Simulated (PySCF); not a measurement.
**NMR shielding calculation, with input and output: C2H9B2N**

- system: C2H9B2N
- method: GIAO wB97X-D/pcSseg-2 NMR shielding, non-relativistic, gas phase (PySCF 2.14.0)

The geometry comes from this level: PBE0-D3(BJ)/def2-SVP. It belongs to a series of runs on one base structure; here: H on N replaced by BMe2. Figures and captions count atoms from 1; the log counts them from 0 in places.

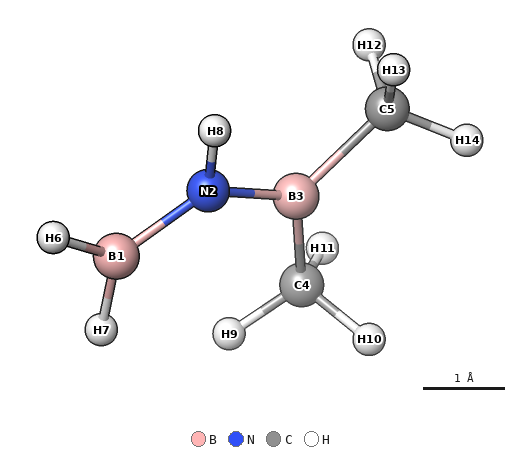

*The structure (ball-and-stick view, seen at a tilt; atoms are numbered from 1 in the order of the input).*

Input file:
```
{"job": {"kind": "nmr", "xc": "wB97X-D", "basis": "pcSseg-2", "pop": false}, "charge": 0, "multiplicity": 1}
B      2.219442    -0.194944     0.483367
N      0.887195    -0.661164     0.481300
B     -0.315241    -0.043347    -0.023003
C     -0.302798     1.372377    -0.707375
C     -1.670504    -0.842233     0.107658
H      3.077569    -0.881565     0.990086
H      2.495630     0.870972    -0.010753
H      0.744532    -1.567511     0.919094
H      0.691691     1.784851    -0.918930
H     -0.833181     2.082589    -0.047742
H     -0.888016     1.350257    -1.641998
H     -1.852692    -1.357686    -0.853901
H     -1.670209    -1.616738     0.891117
H     -2.537775    -0.182143     0.263218
```

The first line tells a small driver script what to run in PySCF; the rest is the geometry in Å.

Launched with:
```bash
OMP_NUM_THREADS=1 python <driver script> task.json out
```

Log:
```
coarse grid: 10992 points
cycle   1  E = -186.1241111874  dE =  3.268e-01  |g| = 4.215e-01  |ddm| = 2.261e+00
cycle   2  E = -186.1445024844  dE = -2.039e-02  |g| = 3.510e-01  |ddm| = 4.430e-01
cycle   3  E = -186.1701402690  dE = -2.564e-02  |g| = 4.894e-02  |ddm| = 1.761e-01
cycle   4  E = -186.1706227415  dE = -4.825e-04  |g| = 2.668e-02  |ddm| = 4.210e-02
cycle   5  E = -186.1707831717  dE = -1.604e-04  |g| = 2.424e-03  |ddm| = 1.796e-02
cycle   6  E = -186.1707852493  dE = -2.078e-06  |g| = 9.155e-04  |ddm| = 3.558e-03
final grid: 104176 points
cycle   7  E = -186.1775573032  dE = -2.446e-04  |g| = 8.301e-03  |ddm| = 5.398e-02
cycle   8  E = -186.1775608487  dE = -3.546e-06  |g| = 7.851e-03  |ddm| = 9.194e-03
cycle   9  E = -186.1775729440  dE = -1.210e-05  |g| = 7.677e-04  |ddm| = 3.585e-03
cycle  10  E = -186.1775730599  dE = -1.159e-07  |g| = 4.670e-04  |ddm| = 8.227e-04
cycle  11  E = -186.1775731123  dE = -5.238e-08  |g| = 4.770e-05  |ddm| = 3.188e-04
cycle  12  E = -186.1775731139  dE = -1.621e-09  |g| = 1.958e-05  |ddm| = 1.037e-04
cycle  13  E = -186.1775731141  dE = -1.787e-10  |g| = 4.571e-06  |ddm| = 2.497e-05
```

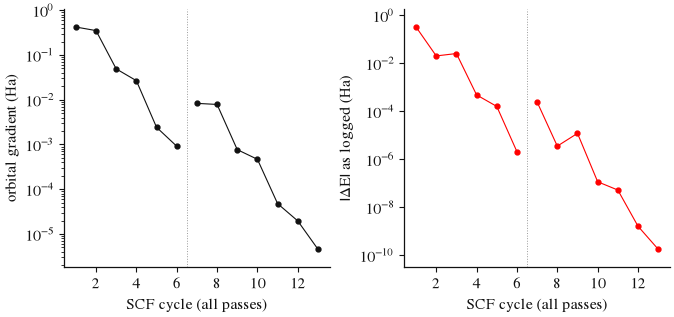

*Convergence of the self-consistent field: orbital gradient and size of the energy change against the SCF cycle. The dotted line marks the change from a coarse to the final integration grid.*

The first 6 cycles use a coarse grid, the final grid takes over at cycle 7, and the field converges after 13 cycles in all.

```
converged SCF energy = -186.1775731141

GIAO shielding tensors (ppm)
atom      isotropic    diamagn.    paramagn.     s11        s22        s33       span
  0 B       53.457     193.349    -139.892     15.134     25.416    119.819    104.685
  1 N       81.133     322.121    -240.988    -73.332     95.109    221.621    294.953
  2 B       41.912     195.312    -153.400    -15.386     33.520    107.602    122.988
  3 C      180.337     244.289     -63.952    161.869    187.539    191.604     29.734
  4 C      174.422     244.515     -70.094    164.986    167.001    191.278     26.291
  5 H       26.087      28.956      -2.868     24.809     26.058     27.395      2.586
  6 H       25.726      30.985      -5.259     23.170     25.229     28.779      5.609
  7 H       24.726      33.652      -8.926     21.020     25.925     27.234      6.213
  8 H       30.125      31.459      -1.334     25.247     28.874     36.253     11.005
  9 H       31.080      29.927       1.153     27.260     29.195     36.786      9.526
 10 H       30.857      30.004       0.854     26.875     29.717     35.979      9.104
 11 H       30.827      29.665       1.163     27.529     28.900     36.052      8.523
 12 H       31.105      30.645       0.459     27.223     29.458     36.633      9.409
 13 H       30.554      29.674       0.881     26.528     29.855     35.280      8.752
```

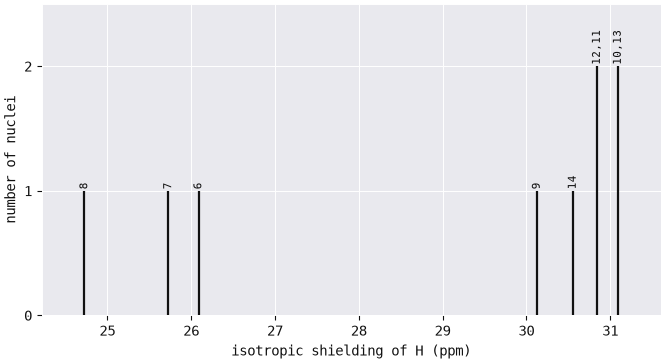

*Isotropic shieldings of the hydrogen nuclei in this fixed geometry, labelled by atom number; shielding grows to the right, so chemical shift grows to the left.*

The least shielded is H8 (24.7 ppm), the most shielded H13 (31.1 ppm).

Results in brief:

| quantity | value |
| --- | --- |
| outcome | converged |
| total energy | −186.177573 hartree |
| HOMO | −10.61 eV |
| LUMO | 0.99 eV |
| dipole moment | 1.23 D |
| isotropic shielding, B | 41.9 to 53.5 ppm |
| isotropic shielding, N | 81.1 ppm |
| isotropic shielding, C | 174.4 to 180.3 ppm |
| isotropic shielding, H | 24.7 to 31.1 ppm |
| hardware | 1 CPU thread, shared host |
| wall time | 94 s |
| peak memory | 1.3 GiB |

Hardware: one thread of Arm Neoverse N1. The machine was shared with other jobs.
